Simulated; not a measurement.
# Ionisation energy of 2H-WS₂ bilayer, 3R (AB)

2H-WS₂ bilayer, 3R (AB) between vacuum on both sides (PBE-D3(BJ), 18 × 18 k-points in the plane). The curve is the electrostatic potential energy of an electron, averaged over planes parallel to the surface; zero is the valence edge.

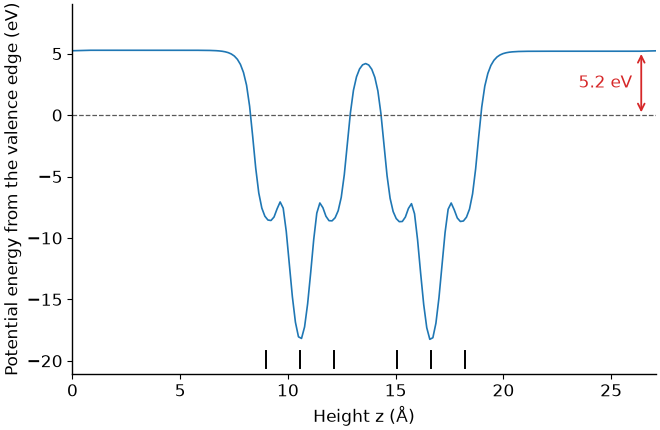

Away from the layers the potential is flat, and its height above the valence edge is the ionisation energy: 5.2 eV on the upper face and 5.3 eV on the lower one. The ticks at the foot mark the six atomic layers, 9.2 Å from the first to the last. Near the atoms the curve depends on how their cores are smoothed; only its flat parts count here. PBE puts the valence edge too high as a rule, so measured ionisation energies tend to be larger.

Values given without a source come from calculations.

Run time: 47 s on 2 threads of Intel Xeon at 2.50GHz (Skylake/Cascade Lake), shared host (SCF, bands and DOS, PBE-D3(BJ), WS2, 6 atoms, k-mesh 18×18×1, cutoff 420 eV).
